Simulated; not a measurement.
# MgSnO3 (model cell, started as cubic perovskite with Sn in the octahedra): a soft mode frozen in

Aim: this structure of MgSnO3 (model cell, started as cubic perovskite with Sn in the octahedra) is to be tested for unstable modes, and one is followed downhill.

Calculated with an electronic-structure code; DFT PBEsol, scalar-relativistic, plane waves, PAW; PAW set soft_1.

The structure was built from a prototype and need not be the compound's stable phase.

### 1. Set-up

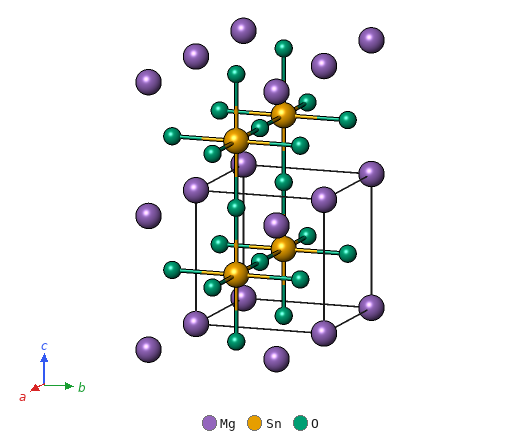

The starting structure, seen slightly off an axis (magnesium purple, tin orange, oxygen teal). 2×1×2 cells are drawn. Some periodic images of atoms are drawn too.

### 2. Phonons on a q mesh

The cell comes from relaxations at this level that are not shown. Stability and thermal properties need the whole zone. Linear response on a 2×2×2 q mesh gives force constants as far as a supercell of that size would, and the tensors from the zone-centre run are typed in so that the long-range dipole term is interpolated apart.

input.yaml reads:

```yaml
crystal:
  lattice:
    - [3.9858775945, 0.0, 0.0]
    - [0.0, 3.9858775945, 0.0]
    - [0.0, 0.0, 3.9858775945]
  atoms:
    - { symbol: Mg, position: [0.0, 0.0, 0.0] }
    - { symbol: Sn, position: [0.5, 0.5, 0.5] }
    - { symbol: O, position: [0.5, 0.5, 0.0] }
    - { symbol: O, position: [0.5, 0.0, 0.5] }
    - { symbol: O, position: [0.0, 0.5, 0.5] }
kpoints:
  mp_grid: { grid: [12, 12, 12] }
hamiltonian:
  xc: pbesol
  pseudopotentials: { kind: paw, paw: { folder: soft_1 }, xc_functional: pbe }
scf:
  occupations: { method: fixed }
output:
  eigenvalues: true
phonons:
  method: dfpt
  qmesh: [2, 2, 2]
  temperatures: { t_max: 1000, t_step: 50 }
  qpath:
    path:
      - [[0.0, 0.0, 0.0], [0.0, 0.5, 0.0], [0.5, 0.5, 0.0], [0.0, 0.0, 0.0], [0.5, 0.5, 0.5], [0.0, 0.5, 0.0]]
      - [[0.5, 0.5, 0.5], [0.5, 0.5, 0.0]]
    npoints: 10
  non_analytic_term:
    high_frequency_dielectric_tensor: [[4.2923, 0.0, 0.0], [0.0, 4.2923, 0.0], [0.0, 0.0, 4.2923]]
    born_effective_charges:
      - { species: Mg, tensor: [[2.6599, 0.0, 0.0], [0.0, 2.6599, 0.0], [0.0, 0.0, 2.6599]] }
      - { species: Sn, tensor: [[3.9691, 0.0, 0.0], [0.0, 3.9691, 0.0], [0.0, 0.0, 3.9691]] }
      - { species: O, tensor: [[-1.7405, 0.0, 0.0], [0.0, -1.7405, 0.0], [0.0, 0.0, -3.1479]] }
      - { species: O, tensor: [[-1.7405, 0.0, 0.0], [0.0, -3.1479, 0.0], [0.0, 0.0, -1.7405]] }
      - { species: O, tensor: [[-3.1479, 0.0, 0.0], [0.0, -1.7405, 0.0], [0.0, 0.0, -1.7405]] }
    source: "zone-centre run at this cell"
```

Command:

```bash
> dft run input.yaml --threads 8 --pin off --max-ram 16384MiB --backend cpu --events-out ev --progress --plain --runs-dir out
```

Numbers of over 12 decimals in the logs are rounded to 6 here.

Log:

```text
Engine: dft, aarch64-unknown-linux-gnu
Pseudopotentials: kind: paw
Pseudopotential: Mg, paw, valence charge 10, recommended cutoff 420 eV (normal), soft_1/Mg.paw
Pseudopotential: Sn, paw, valence charge 14, recommended cutoff 420 eV (normal), soft_1/Sn.paw
Pseudopotential: O, paw, valence charge 6, recommended cutoff 420 eV (normal), soft_1/O.paw
Functional definition: PBEsol
  exchange = pbesol_x
  correlation = pbesol_c
Crystal: 5 atoms, lattice volume = 63.325 Å³
Basis set: ecut = 420 eV, 1237 PW (Γ), exchange–correlation on 54×54×54 points (8 copies of the dense FFT grid, shifted against one another)
Bands: 26, of which v1, the nominal top of the filled ones, is band 21 counted from 1 (20 counted from 0)
Symmetry: 48 space group operations
k-points: 84 of 1728
Non-local potential: Mg, projectors of the file, l = 0: 3, l = 1: 2, l = 2: 1
Non-local potential: Sn, projectors of the file, l = 0: 2, l = 1: 2, l = 2: 2, l = 3: 1
Non-local potential: O, projectors of the file, l = 0: 2, l = 1: 2, l = 2: 1
PAW form: soft (Blöchl's): semilocal exchange-correlation on the pseudo side does not see the compensation charge
PAW frozen core: Mg, regenerated for the run's functional, and the local potential with it (the file was generated under x = pbe(κ = 0.804, μ = 0.219515), c = pbe(β = 0.066725))
PAW frozen core: Sn, regenerated for the run's functional, and the local potential with it (the file was generated under x = pbe(κ = 0.804, μ = 0.219515), c = pbe(β = 0.066725))
PAW frozen core: O, regenerated for the run's functional, and the local potential with it (the file was generated under x = pbe(κ = 0.804, μ = 0.219515), c = pbe(β = 0.066725))
PAW one-centre angular grid: Mg, 110 points (default); XC on 64 Gauss nodes
PAW one-centre angular grid: Sn, 590 points (default); XC on 64 Gauss nodes
PAW one-centre angular grid: O, 110 points (default); XC on 64 Gauss nodes
Initial density: superposition of atomic densities (chi_scale 0.1, normalization cell, long waves kept (reshape's long-wave potential 0.02 eV rms))
Initial wavefunctions: pseudopotential atomic-orbital guess
Functional: x = pbesol(κ = 0.804, μ = 0.123457), c = pbesol(β = 0.046)
SCF iter   1: F=—  HF=-9544.735854 eV  |F-HF|=—  |Δ(HF+E_count)|=         —  Δρ=6.62e-2  dr2=2.04e0  ethr=3.10e-3  ⟨swp⟩=4.4  Hψ=9447  notcnv=0  defer=238
preconditioner: auto → Resta (q_TF=auto, 2.548 Å⁻¹)  ε∞=3.4  [insulator: Δε(μ)=1.338 eV  Ē_g=17.431 eV  n_scr=18 (ndim 8)  ℏωp=27.2 eV  f_vac=0.000  ε∞_Penn≈3.4]
SCF iter   2: F=—  HF=-9544.437803 eV  |F-HF|=—  |Δ(HF+E_count)|=   2.98e-1  Δρ=3.40e-2  dr2=3.93e-1  ethr=3.10e-3  ⟨swp⟩=3.0  Hψ=4724  notcnv=0  defer=234
SCF iter   3: F=—  HF=-9544.444301 eV  |F-HF|=—  |Δ(HF+E_count)|=   6.50e-3  Δρ=1.05e-2  dr2=7.51e-2  ethr=9.35e-4  ⟨swp⟩=2.3  Hψ=3803  notcnv=0  defer=243
SCF iter   4: F=—  HF=-9544.443783 eV  |F-HF|=—  |Δ(HF+E_count)|=   5.18e-4  Δρ=2.11e-3  dr2=2.34e-3  ethr=1.79e-4  ⟨swp⟩=2.0  Hψ=2988  notcnv=0  defer=244
SCF iter   5: F=—  HF=-9544.445056 eV  |F-HF|=—  |Δ(HF+E_count)|=   1.27e-3  Δρ=6.33e-4  dr2=3.32e-4  ethr=5.56e-6  ⟨swp⟩=2.4  Hψ=3244  notcnv=0  defer=244
SCF iter   6: F=—  HF=-9544.445061 eV  |F-HF|=—  |Δ(HF+E_count)|=   5.67e-6  Δρ=1.19e-4  dr2=6.25e-6  ethr=7.91e-7  ⟨swp⟩=2.0  Hψ=3061  notcnv=0  defer=244
SCF iter   7: F=—  HF=-9544.445064 eV  |F-HF|=—  |Δ(HF+E_count)|=   2.58e-6  Δρ=2.08e-5  dr2=2.22e-7  ethr=1.49e-8  ⟨swp⟩=2.3  Hψ=3364  notcnv=0  defer=85
SCF iter   8: F=—  HF=-9544.445063 eV  |F-HF|=—  |Δ(HF+E_count)|=   5.22e-7  Δρ=2.70e-6  dr2=3.28e-9  ethr=5.28e-10  ⟨swp⟩=2.2  Hψ=3857  notcnv=0  defer=85
SCF iter   9: F=—  HF=-9544.445063 eV  |F-HF|=—  |Δ(HF+E_count)|=  9.28e-10  Δρ=7.89e-7  dr2=3.73e-10  ethr=7.81e-12  ⟨swp⟩=2.0  Hψ=3724  notcnv=0  defer=85
SCF iter  10: F=—  HF=-9544.445063 eV  |F-HF|=—  |Δ(HF+E_count)|=  8.55e-11  Δρ=2.00e-7  dr2=2.40e-11  ethr=1.00e-12  ⟨swp⟩=2.0  Hψ=3614  notcnv=0  defer=85
SCF iter  11: F=-9544.445063 eV  HF=-9544.445063 eV  |F-HF|=0.00e0  |Δ(HF+E_count)|=  9.09e-12  Δρ=4.23e-8  dr2=7.53e-13  ethr=1.00e-12  ⟨swp⟩=12.3  Hψ=12540  notcnv=0
SCF 1 converged in 11 iterations: F = -9544.445063 eV  dr2 = 7.53e-13
  greatest PAW one-centre occupation: 1.000 electrons in one spin orbital (limit 2), on the Mg atom at site 0 (counted from 0), in its partial waves of l = 0
NSCF: frozen V_eff on 84 k-points
NSCF: frozen V_eff on 343 k-points
DFPT response loops at q = (0, 0, 0) (fractional): preconditioner auto → Resta (q_TF=auto, 2.548 Å⁻¹)  ε∞=7.9 (no band partly filled); β = 1.00, the filter's whole step (`scf.mixing.beta` (0.50) is not read by the response loops at its default; to damp them type it under 1.00, their step now; it binds the ground state too); Broyden in place of MSR1
NSCF: frozen V_eff on 686 k-points
DFPT response loops at q = (0, 0, -0.5) (fractional): mixed as the last ones told, above
NSCF: frozen V_eff on 686 k-points
DFPT response loops at q = (0, -0.5, -0.5) (fractional): mixed as the last ones told, above
NSCF: frozen V_eff on 686 k-points
DFPT response loops at q = (-0.5, -0.5, -0.5) (fractional): mixed as the last ones told, above
SCF converged after 11 iterations
Free energy (F): -9544.445063 eV
Harris-Foulkes:  -9544.445063 eV  (|F-HF|=0.00e0)
Internal energy: -9544.445063 eV  (E = F + TS)
E sigma→0 (E₀):  -9544.445063 eV
Fermi energy:    7.770896 eV
--- Per-component energies (eV) ---
  E_band       = -427.224257
  E_kinetic    = 747.495413
  E_local      = -3613.334387  (includes V_loc(G=0)·N_el)
  E_nonlocal   = 502.095595
  E_hartree    = 1414.811600
  E_xc         = -362.253769
  E_vxc        = -386.009636  (∫ρ·V_xc dr)
  E_paw        = -5064.152236  (= ΣΔE_a)
  E_vpaw       = -507.096881  (= ΣTr[D̂ρ^β])
  E_aug_tail   = 0.002413  (compensation charges beyond the density's cutoff)
  E_ewald      = -3169.559258
  E_core_change = 0.449566  (= ΣΔE_core)
  E_smearing   = -0.000000  (= −TS)
  E_closure    = -0.000000  (closes the sum)
  Σ components = -9544.445063   (vs F -9544.445063, Δ=0.00e0)
--- Band table (eV; the first three rows and the last of 84) ---
  k-point 0: bands = [... 17 lower, 6.5373, 6.6502, 6.6502, 6.6502, 8.7445, 10.3816, 16.7264, 16.7264, ... 1 higher]
  k-point 1: bands = [... 17 lower, 6.5257, 6.6158, 6.6370, 6.6370, 9.0060, 10.5674, 16.4230, 16.8410, ... 1 higher]
  k-point 2: bands = [... 17 lower, 6.4734, 6.5247, 6.6201, 6.6201, 9.5782, 11.1054, 15.8278, 17.1628, ... 1 higher]
  k-point 83: bands = [... 17 lower, 7.1930, 7.7709, 7.7709, 7.7709, 10.4172, 15.2963, 15.2963, 15.2963, ... 1 higher]
--- Phonons (Γ-DFPT): 4 representative perturbations + reference (Σ response iterations 15) ---
  ASR residual: 5.868e-5 → 0.000e0 eV/Å²; symmetrization residual: 4.224e-6 eV/Å²
  ASR residual per site (eV/Å²): 5.87e-5 1.18e-5 3.83e-5 3.83e-5 3.83e-5
  Γ frequencies (cm⁻¹): -249.28 -249.28 -249.28 -189.03 -189.03 -189.03 0.00 0.00 0.00 230.33 230.33 230.33 777.94 777.94 777.94
--- Phonons (arbitrary-q DFPT): 4 irreducible q on the 2×2×2 mesh ---
  q = [0.0000, 0.0000, 0.0000] (star 1, of the zone-centre solve; hermiticity 2.62e-7, symmetrization 1.90e-12): -249.28 -249.28 -249.28 -189.03 -189.03 -189.03 -0.00 -0.00 0.00 230.33 230.33 230.33 777.94 777.94 777.94
  q = [0.0000, 0.0000, -0.5000] (star 3, 9 solved perturbations in 2646 linear systems a pass and spin channel, the states on 343 of 1728 k-point pairs; hermiticity 2.09e-7, symmetrization 3.28e-13): -227.13 -227.13 -151.25 -151.25 -149.15 155.74 155.74 167.82 167.82 186.59 209.15 359.55 779.16 779.16 834.16
  q = [0.0000, -0.5000, -0.5000] (star 3, 9 solved perturbations in 2646 linear systems a pass and spin channel, the states on 343 of 1728 k-point pairs; hermiticity 4.09e-7, symmetrization 1.34e-13): -322.92 -242.74 -242.74 -144.83 -57.71 -57.71 148.08 202.77 202.77 316.86 362.50 362.50 651.57 781.61 864.82
  q = [-0.5000, -0.5000, -0.5000] (star 1, 4 solved perturbations in 931 linear systems a pass and spin channel, the states on 343 of 1728 k-point pairs; hermiticity 3.92e-8, symmetrization 2.06e-13): -325.45 -325.45 -325.45 -223.06 -223.06 -223.06 295.84 295.84 295.84 349.07 349.07 349.07 649.71 649.71 891.20
  sum rule: each row above includes the acoustic sum rule's correction from the zone centre's row sums; it moved no ω² by more than (0.81 cm⁻¹)²
  mesh force constants: q→R imaginary residual 6.34e-18; ASR residual 5.868e-5 → 0.000e0 eV/Å²; symmetrization residual 4.974e-14 eV/Å²
  interpolated dispersion: 63 rows × 15 modes
  density of states and harmonic sums: on the 16×16×16 q-mesh, interpolated from the force constants of a 2×2×2 supercell (with the dipole–dipole term of supplied tensors)
  largest difference from the sums on the solved wave vectors: F 9.11e-2 eV, S 1.38e-4 and C_V 4.61e-5 eV/K
  zero-point energy: 0.239637 eV/cell   skipped modes (ω ≤ 0): 904, of them read as no rigid motion or as one in doubt: 901 (5.459e0 modes/cell left out, lowest -325.45 cm⁻¹)   left out of the sums: 3.64e-1 of the cell's modes: C_V's classical limit lies that fraction below 3 k_B per atom; for a crystal, a wire or a layer, F and S can be off by more, and a phonons.interpolated_qmesh denser along its periods is the remedy for the sampling
```

It took 3.7 min on 8 threads of Arm Neoverse V2, shared host; peak memory 1.6 GiB.

This step gave:

```
gap on the k-mesh                                       : 0.9736 eV
volume per atom                                         : 12.66 Å³
sum-rule residual before enforcement                    : 5.87e-5 eV/Å²
lowest frequency on the path                            : -325.5 cm⁻¹
point group                                             : m-3m
highest frequency on the path or at a solved wavevector : 891.3 cm⁻¹
highest optical mode at the zone centre (no LO-TO term) : 777.9 cm⁻¹
lowest optical zone-centre mode                         : -249.3 cm⁻¹
lowest mode on the q mesh (acoustic modes at Γ apart)   : -325.4 cm⁻¹
```

Frequencies (cm⁻¹) solved at each irreducible wavevector; negative means imaginary. Frequencies by wavevector, by row:

```csv
q in reciprocal lattice units,star,mode 1,mode 2,mode 3,mode 4,mode 13,mode 14,mode 15
0 0 0,1,-249.3,-249.3,-249.3,-189,777.9,777.9,777.9
0 0 -0.5,3,-227.1,-227.1,-151.2,-151.2,779.2,779.2,834.2
0 -0.5 -0.5,3,-322.9,-242.7,-242.7,-144.8,651.6,781.6,864.8
-0.5 -0.5 -0.5,1,-325.4,-325.4,-325.4,-223.1,649.7,649.7,891.2
```

Interpolated from a 2×2×2 q mesh, rough between the solved points, with the LO-TO term (at Γ the limit along the path; where Γ stands inside the path, tables give the limit on arrival). Phonon branches along the path, in cm⁻¹:

```csv
point,branch 1,branch 2,branch 3,branch 4,branch 12,branch 13,branch 14,branch 15
Γ,-249,-249,-189,-189,316,778,778,858
X,-227,-227,-151,-151,360,779,779,834
M,-323,-243,-243,-145,362,652,782,865
Γ,-249,-249,-189,-189,316,778,778,858
R,-326,-326,-326,-223,349,650,650,891
X,-227,-227,-151,-151,360,779,779,834
jump to R,-326,-326,-326,-223,349,650,650,891
M,-323,-243,-243,-145,362,652,782,865
```

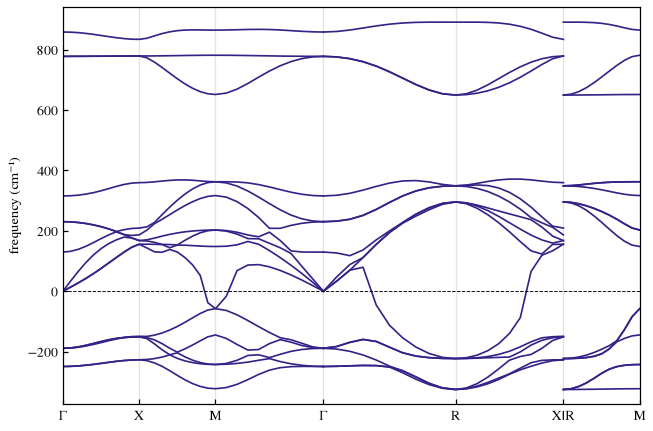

Phonon branches along the path.

Symmetry leaves 4 wavevectors to solve. The lowest mode among them, the acoustic zeros apart, lies at q = (-0.5, -0.5, -0.5) and is imaginary, 325.4i cm⁻¹, so the energy falls along it.

### 3. The mode frozen in, largest atomic shift 0 Å

The mode followed lies at q = (-0.5, -0.5, -0.5) with frequency 325.5i cm⁻¹ and is 3-fold degenerate, the softest among the wavevectors solved. At small amplitude the distorted cell has space group no. 74 by a symmetry search on the positions. The undistorted cell that holds it gives the zero of energy on the same k mesh.

System of this step: MgSnO3 (model cell, started as cubic perovskite with Sn in the octahedra). The structure is cubic, space group Pm-3m (No. 221). The conventional cell has a = 3.986 Å, b = 3.986 Å, c = 3.986 Å, α = 90.00°, β = 90.00°, γ = 90.00°. Nearest to Mg lie 12 O at 2.82 Å. Nearest to Sn lie 6 O at 1.99 Å. O has 2 Sn at 1.99 Å nearest. Farther neighbours and most contacts between anions are not listed.

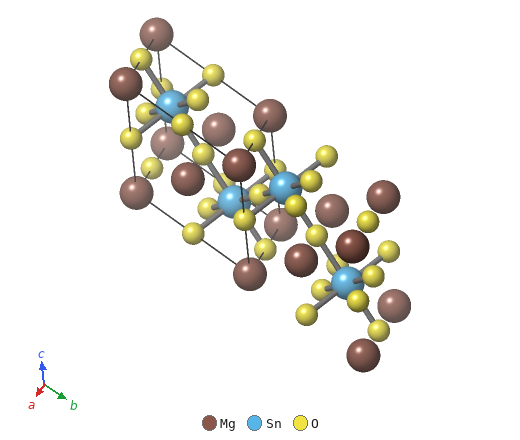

The cell of this step (magnesium brown, tin blue, oxygen yellow). 1×2×1 cells are drawn. Some periodic images of atoms are drawn too.

input.yaml reads:

```yaml
crystal:
  lattice:
    - [3.9858775945, 3.9858775945, 0.0]
    - [3.9858775945, 0.0, 3.9858775945]
    - [3.9858775945, 0.0, -3.9858775945]
  atoms:
    - { symbol: Mg, position: [0.0, 0.0, 0.0] }
    - { symbol: Mg, position: [0.0, 0.5, 0.5] }
    - { symbol: Sn, position: [0.5, 0.25, 0.75] }
    - { symbol: Sn, position: [0.5, 0.75, 0.25] }
    - { symbol: O, position: [0.5, 0.0, 0.0] }
    - { symbol: O, position: [0.5, 0.5, 0.5] }
    - { symbol: O, position: [0.0, 0.5, 0.0] }
    - { symbol: O, position: [0.0, 0.0, 0.5] }
    - { symbol: O, position: [0.5, 0.0, 0.5] }
    - { symbol: O, position: [0.5, 0.5, 0.0] }
kpoints:
  mp_grid: { grid: [6, 6, 6] }
hamiltonian:
  xc: pbesol
  pseudopotentials: { kind: paw, paw: { folder: soft_1 }, xc_functional: pbe }
scf:
  occupations: { method: gaussian, width: 0.02 }
output:
  forces: true
  stress: true
  eigenvalues: true
```

Log:

```text
[...]
Crystal: 10 atoms, lattice volume = 126.649 Å³
Basis set: ecut = 420 eV, 2445 PW (Γ), exchange–correlation on 80×80×80 points (8 copies of the dense FFT grid, shifted against one another)
Bands: 52, of which v1, the nominal top of the filled ones, is band 42 counted from 1 (41 counted from 0)
Symmetry: 96 space group operations
[...]
k-points: 16 of 216
[...]
k-point 0: bands = [... 38 lower, 7.1931, 7.7709, 7.7709, 7.7709, 8.7446, 10.3817, 10.4172, 15.2963, ... 3 higher]
  k-point 1: bands = [... 38 lower, 6.8480, 7.6178, 7.6178, 7.6862, 9.4042, 10.7393, 10.9091, 14.8340, ... 3 higher]
  k-point 2: bands = [... 38 lower, 6.9062, 7.3613, 7.3613, 7.4642, 10.5546, 11.4643, 12.1527, 13.9876, ... 3 higher]
  k-point 15: bands = [... 38 lower, 6.5603, 6.8289, 6.8806, 7.4949, 12.2127, 12.4038, 13.2856, 14.2021, ... 3 higher]
[key lines of the parts left out:]
SCF converged after 7 iterations
Free energy (F): -19088.890351 eV
Fermi energy:    8.257935 eV
P = ⅓ Tr σ = -0.0007 GPa (-0.007 kbar)
```

It took 1.3 s on 8 threads; peak memory 0.6 GiB.

Numbers from this step:

```yaml
pressure: -6.86e-4 GPa
gap_on_the_k_mesh: 0.9737 eV
energy_from_the_undistorted_cell: 0 meV/atom
```

At this level the gap is 0.97 eV on the k-mesh of the self-consistent run, which can miss the band edges.

### 4. The mode frozen in, largest atomic shift 0.6 Å

The atoms are moved along the unstable eigenvector, the largest shift by 0.6 Å, with the cell fixed.

input.yaml, the sections that differ from step 3:

```yaml
crystal:
  lattice:
    - [3.9858775945, 3.9858775945, 0.0]
    - [3.9858775945, 0.0, 3.9858775945]
    - [3.9858775945, 0.0, -3.9858775945]
  atoms:
    - { symbol: Mg, position: [0.0, 0.0, 0.0] }
    - { symbol: Mg, position: [0.0, 0.5, 0.5] }
    - { symbol: Sn, position: [0.5, 0.25, 0.75] }
    - { symbol: Sn, position: [0.5, 0.75, 0.25] }
    - { symbol: O, position: [0.3935581792, 0.1064418208, 0.1064418208] }
    - { symbol: O, position: [0.6064418208, 0.3935581792, 0.3935581792] }
    - { symbol: O, position: [0.0, 0.5532209104, -0.0532209104] }
    - { symbol: O, position: [0.0, -0.0532209104, 0.5532209104] }
    - { symbol: O, position: [0.5, -0.0532209104, 0.5532209104] }
    - { symbol: O, position: [0.5, 0.5532209104, -0.0532209104] }
# kpoints, hamiltonian, scf, output: as in step 3
```

Log:

```text
[...]
Crystal: 10 atoms, lattice volume = 126.649 Å³
Basis set: ecut = 420 eV, 2445 PW (Γ), exchange–correlation on 80×80×80 points (8 copies of the dense FFT grid, shifted against one another)
Bands: 52, of which v1, the nominal top of the filled ones, is band 42 counted from 1 (41 counted from 0)
Symmetry: 8 space group operations
[...]
k-points: 46 of 216
[...]
k-point 0: bands = [... 38 lower, 6.6795, 6.8156, 7.0123, 7.3483, 8.6601, 11.7130, 12.3325, 14.6339, ... 4 higher]
  k-point 1: bands = [... 38 lower, 6.6412, 6.7437, 7.0978, 7.2898, 9.3763, 11.6979, 12.5178, 14.4634, ... 4 higher]
  k-point 2: bands = [... 38 lower, 6.6608, 6.8344, 7.0720, 7.1241, 10.6779, 12.0353, 12.7284, 13.3450, ... 4 higher]
  k-point 45: bands = [... 38 lower, 6.5132, 6.5511, 6.7151, 6.9161, 12.7184, 12.9111, 13.2429, 13.5658, ... 4 higher]
[key lines of the parts left out:]
SCF converged after 8 iterations
Free energy (F): -19091.774038 eV
Fermi energy:    8.004209 eV
P = ⅓ Tr σ = -9.0202 GPa (-90.202 kbar)
```

Wall time 2.9 s (8 threads); peak memory 0.7 GiB.

Numbers from this step:

| Item | Value |
| --- | --- |
| pressure | -9.020 GPa |
| gap on the k-mesh | 1.312 eV |
| energy from the undistorted cell | -288.4 meV/atom |

The energy, extrapolated to zero smearing, is -288.37 meV/atom against the undistorted cell.

The run ends at a pressure of -9.02 GPa, with forces up to 1.3 eV/Å.

### 5. Energy along the mode, all amplitudes (two of the runs are shown above)

An imaginary frequency means negative curvature, so the energy should fall and then rise again as anharmonic terms take over.

Numbers from this step:

* depth at the lowest point sampled: 288.4 meV/atom
* largest atomic shift at that point: 0.6 Å

Table of energy from the parent by largest atomic shift:

```csv
largest atomic shift (Å),energy from the parent (meV/atom)
0.000,0
0.040,-1.99
0.080,-7.90
0.140,-23.7
0.220,-56.2
0.320,-111
0.450,-194
0.600,-288
```

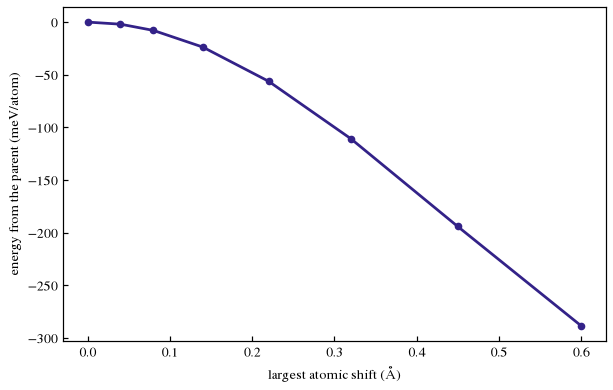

Energy from the parent against largest atomic shift.

Displacement at unit largest shift by atom:

```csv
atom,x (Å),y (Å),z (Å),size
Mg1,0.000,0.000,0.000,0.000
Mg2,0.000,0.000,0.000,0.000
Sn3,0.000,0.000,0.000,0.000
Sn4,0.000,0.000,0.000,0.000
O5,0.707,-0.707,0.000,1.000
O6,-0.707,0.707,0.000,1.000
O7,0.000,0.000,0.707,0.707
O8,0.000,0.000,-0.707,0.707
O9,0.000,0.000,-0.707,0.707
O10,0.000,0.000,0.707,0.707
```

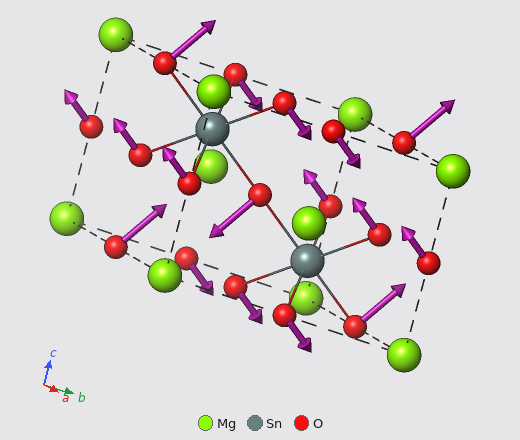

Displacement at unit largest shift as arrows, the longest 1.000 Å. Some periodic images of atoms are drawn too.

The lowest of the steps tried is the last one, at 0.6 Å, 288 meV/atom below the parent; the bottom of the well need not coincide with a step.

(Continued in part 2 of 2.)

[Logs are printed without paths, hosts, clocks, repeated set-up lines and the standing remarks that a program may print on its own settings, such as how far it seeks lower states.]

[Hosts, paths, dates, database ids (printed as entryN), source tags and the programs' standing remarks are cut or masked in the printed files.]
